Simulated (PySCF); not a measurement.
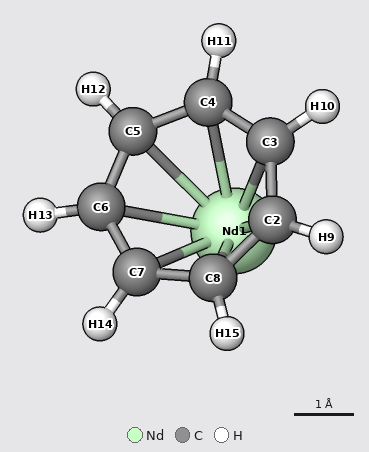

C7H7Nd, before the relaxation. Style: ball-and-stick. Shown at a tilt.

Level of theory: PySCF, RKS TPSS, Nd lcecp-1-SVP with ECP49, C def2-SVP, H def2-SVP; non-relativistic Hamiltonian with scalar-relativistic core potentials; density fitting.

Input
```
mol = gto.M(atom='''
Nd     0.00000    -0.00000    -0.81446
C      1.63000    -0.00002     1.26544
C      1.01630     1.27437     1.26544
C     -0.36269     1.58913     1.26544
C     -1.46857     0.70725     1.26544
C     -1.46859    -0.70721     1.26544
C     -0.36273    -1.58913     1.26544
C      1.01627    -1.27440     1.26544
H      2.72000    -0.00003     1.31544
H      1.69592     2.12656     1.31544
H     -0.60523     2.65181     1.31544
H     -2.45062     1.18019     1.31544
H     -2.45065    -1.18014     1.31544
H     -0.60529    -2.65180     1.31544
H      1.69587    -2.12660     1.31544''',
    basis={'Nd': 'lcecp-1-SVP', 'C': 'def2-SVP', 'H': 'def2-SVP'},
    ecp={'Nd': 'lcecp-1-SVP'},
    charge=0, spin=0)
mf = dft.RKS(mol, xc='TPSS')
mf.grids.atom_grid = (50, 194)  # f atoms: at least (60, 302), unpruned
mf = mf.density_fit()  # Nd AutoAux, C def2-universal-JKFIT, H def2-universal-JKFIT
mf.conv_tol = 1e-08; mf.max_cycle = 55
mf.kernel(dm0)
# quasi-Newton relaxation in Cartesian coordinates to a largest gradient under 0.00045 Eh/bohr, steps kept in the point group
```

Launched with:
```bash
OMP_NUM_THREADS=4 python run.py
```

### Where does the relaxation end?

After 7 geometry steps the energy has fallen by 10.4 kcal/mol. Largest force component: 3 eV/Å at the start, 0.0066 eV/Å at the end. The atom that moves furthest after the best rigid fit is Nd1 (0.24 Å). By element the largest moves are Nd 0.24 Å, H 0.07 Å, C 0.04 Å. Among the contacts that change: Nd1–C2 2.643 → 2.501 Å, C2–C3 1.414 → 1.439 Å, C2–H9 1.091 → 1.097 Å.

Step by step:

```tsv
step	E − E(0), kcal/mol	largest force component, eV/Å
0	0.00	3.0092
1	-4.63	2.6193
2	-8.12	1.6733
3	-9.85	0.4381
4	-10.28	0.1128
5	-10.36	0.0494
6	-10.37	0.0147
7	-10.37	0.0066
```

The structure at the end:

```xyz
15

Nd    0.0000    0.0000   -0.5746
C     1.6588    0.0000    1.2977
C     1.0342    1.2969    1.2977
C    -0.3691    1.6172    1.2977
C    -1.4945    0.7197    1.2977
C    -1.4945   -0.7197    1.2977
C    -0.3691   -1.6172    1.2977
C     1.0342   -1.2969    1.2977
H     2.7543    0.0000    1.2489
H     1.7173    2.1533    1.2489
H    -0.6129    2.6852    1.2489
H    -2.4815    1.1951    1.2489
H    -2.4815   -1.1950    1.2489
H    -0.6129   -2.6852    1.2489
H     1.7172   -2.1534    1.2489
```

After the run, drawn alike:

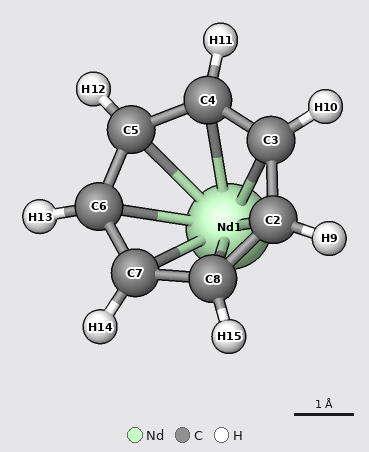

Cost: the PySCF run behind this (15 atoms in its input) took 86 s on 4 threads of Arm Neoverse V1. The host was shared, so the time is rough.
